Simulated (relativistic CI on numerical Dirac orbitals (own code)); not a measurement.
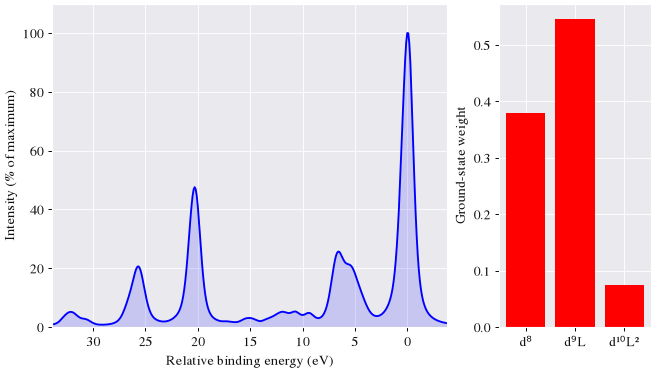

2p photoemission of nominal Cu³⁺ (d⁸) with Δ = −1.6, U_dd = 6.6, U_pd = 6.6, 10Dq = 1 (ligand 0.9), V(eg) = 2.4, V(t2g) = −1.15 eV, final-state hopping scaled by 0.8. Charge-transfer multiplet model of a cubic metal–ligand cluster, up to 2 ligand holes (L), atomic integrals computed for Dirac–Coulomb–Breit ions and scaled by 0.9, 20 K, Voigt broadening (Lorentzian 0.6 eV, Gaussian 0.8 eV). Energies are counted from the highest peak in the lower part of the range.

Question: Describe the spectrum and the ground state.

Answer: The main maxima lie at 0.0 eV (100), 6.6 eV (26), 20.3 eV (48) and 25.7 eV (21), heights in % of the largest. The features below about 16 eV belong to the 2p₃/₂ hole, those above mostly to the 2p₁/₂ hole. The ground state is 38 % d⁸, 55 % d⁹L and 7 % d¹⁰L², with 8.70 d electrons and S = 1.00.
